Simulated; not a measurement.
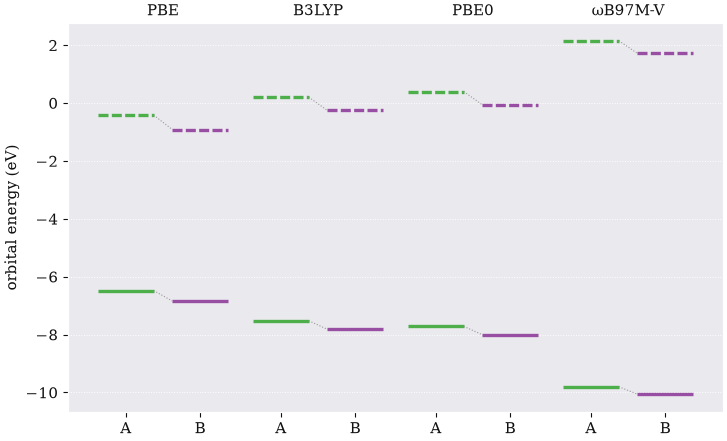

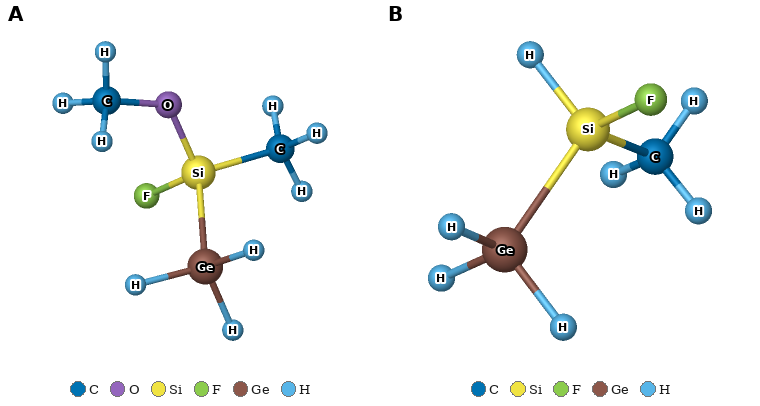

One change: A, C₂H₉FGeOSi (SMILES CO[Si@](C)(F)[GeH3]), becomes B, CH₇FGeSi (SMILES C[Si@H](F)[GeH3]). CH₃O (bound through O) on Si is replaced by H. HOMO (solid) and LUMO (dashed) computed in def2-TZVPP at PBE0-D4/def2-TZVP geometries, both minima by their frequencies, gas phase. Empty levels above zero depend strongly on the basis.

Q: What does the change do to HOMO and LUMO?

A: PBE: the HOMO falls by 0.36 eV, the LUMO falls by 0.50 eV, and the separation goes from 6.06 to 5.93 eV. B3LYP: the HOMO falls by 0.30 eV, the LUMO falls by 0.46 eV, and the separation goes from 7.73 to 7.56 eV. PBE0: the HOMO falls by 0.29 eV, the LUMO falls by 0.46 eV, and the separation goes from 8.11 to 7.94 eV. ωB97M-V: the HOMO falls by 0.26 eV, the LUMO falls by 0.44 eV, and the separation goes from 11.96 to 11.78 eV.

Q: Do the functionals agree on the effect?

A: They agree on the direction for both levels; the HOMO shift lies between −0.36 and −0.26 eV and the LUMO shift between −0.50 and −0.44 eV, while the separations themselves differ by up to 5.9 eV between functionals.

Caveats: one conformer of each flexible molecule.
